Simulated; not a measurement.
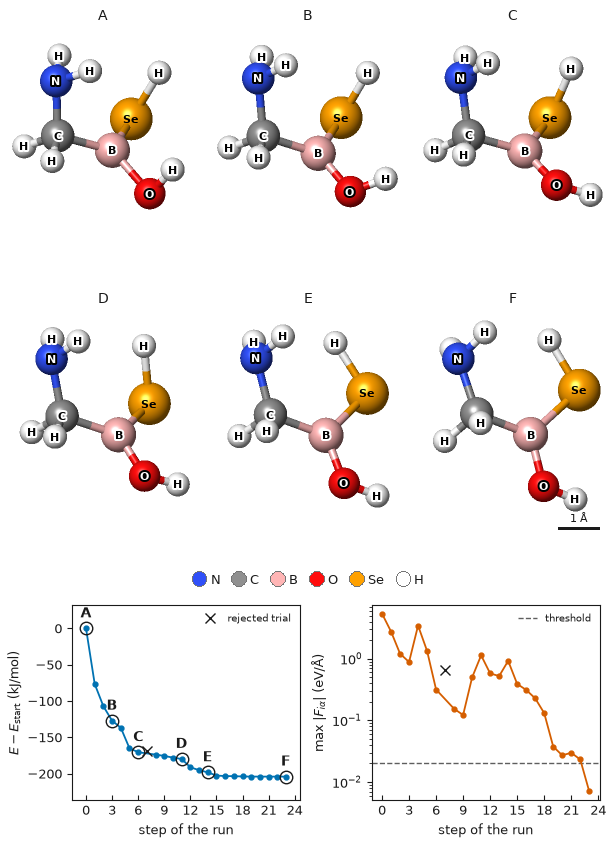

Frames of a relaxation of CH6BNOSe, marked on the history of the run. Style: ball-and-stick. Shown at a tilt.

The run prepares an end point of a later path (hydrogen shift) calculation, from a guessed geometry.

Level of theory: RHF/def2-SVP.

The input:
```yaml
crystal:
  periodic: [false, false, false]
  atoms:
    - { symbol: "N", position_ang: [-1.3173, 0.477, 0.7618] }
    - { symbol: C, position_ang: [-0.0377, 0.0153, 1.0785] }
    - { symbol: B, position_ang: [0.7634, -0.3696, -0.2455] }
    - { symbol: O, position_ang: [2.1114, 0.342, -0.5497] }
    - { symbol: Se, position_ang: [0.1607, -1.8616, -1.4528] }
    - { symbol: H, position_ang: [-1.9013, -0.2063, 0.2442] }
    - { symbol: H, position_ang: [-1.2471, 1.3473, 0.1141] }
    - { symbol: H, position_ang: [-0.0886, -0.8615, 1.721] }
    - { symbol: H, position_ang: [0.5247, 0.8146, 1.6856] }
    - { symbol: H, position_ang: [1.7587, 1.0924, -1.0925] }
    - { symbol: H, position_ang: [-0.6615, -0.8466, -2.244] }
basis:
  gaussian: { orbitals: def2-SVP }
hamiltonian:
  xc: hf
relax:
  f_tol: 0.02
  max_steps: 50
```

Launched with:
```bash
dft run input.yaml --threads 2 --pin off --max-ram 3072MiB --backend cpu --events-out ev --progress --plain --runs-dir out
```

> Describe the path.

Over 22 accepted moves (23 points after the start) the energy falls by 203.9 kJ/mol. Largest force component: 5.4 eV/Å at the start, 0.007 eV/Å at the end. The line search rejected the trial step at point 7 of the run. H10 moves most after the best rigid fit: 1.61 Å. By element the largest moves are H 1.61 Å, Se 1.36 Å, O 0.50 Å, N 0.36 Å, B 0.33 Å, C 0.32 Å. Near-neighbour distances that change, for instance: B3–O4 1.554 → 1.347 Å, N1–H7 1.087 → 1.004 Å, Se5–H11 1.527 → 1.450 Å, N1–C2 1.397 → 1.453 Å. Among the angles between lasting bonds that change: B3–O4–H10 98.3° → 117.9°, N1–C2–B3 110.6° → 121.9°, B3–Se5–H11 88.8° → 97.6°. Groups turn about B3–O4 by about 90°, B3–Se5 by about 90°, C2–B3 by about 60°. The run took 45 s on 2 threads of Intel(R) Xeon(R) Platinum 8488C (Sapphire Rapids), on a shared host, peak memory 0.3 GiB. From step 0 to 3: H10 moves most (0.45 Å), energy −127.0 kJ/mol. From step 3 to 6: H10 moves most (0.53 Å), energy −43.3 kJ/mol. From step 6 to 11: H11 moves most (0.45 Å), energy −9.35 kJ/mol. From step 11 to 14: Se5 moves most (0.55 Å), energy −18.4 kJ/mol. From step 14 to 23: H atoms move most (0.34 Å), energy −5.89 kJ/mol.

| step | E − E(0), kJ/mol | largest force component, eV/Å | note |
| --- | --- | --- | --- |
| 0 | 0.00 | 5.3736 |  |
| 1 | -76.51 | 2.7537 |  |
| 2 | -107.17 | 1.2056 |  |
| 3 | -127.01 | 0.8833 |  |
| 4 | -136.64 | 3.4398 |  |
| 5 | -164.94 | 1.3370 |  |
| 6 | -170.31 | 0.3161 |  |
| 7 | -168.08 | 0.6640 | rejected |
| 8 | -173.61 | 0.1540 |  |
| 9 | -175.42 | 0.1223 |  |
| 10 | -177.76 | 0.4969 |  |
| 11 | -179.65 | 1.1325 |  |
| 12 | -191.01 | 0.5773 |  |
| 13 | -195.04 | 0.5227 |  |
| 14 | -198.03 | 0.9214 |  |
| 15 | -202.42 | 0.3897 |  |
| 16 | -203.18 | 0.3115 |  |
| 17 | -203.27 | 0.2276 |  |
| 18 | -203.70 | 0.1312 |  |
| 19 | -203.86 | 0.0376 |  |
| 20 | -203.90 | 0.0271 |  |
| 21 | -203.91 | 0.0298 |  |
| 22 | -203.92 | 0.0232 |  |
| 23 | -203.92 | 0.0070 |  |

Limits of the set-up: Hartree-Fock leaves out electron correlation.
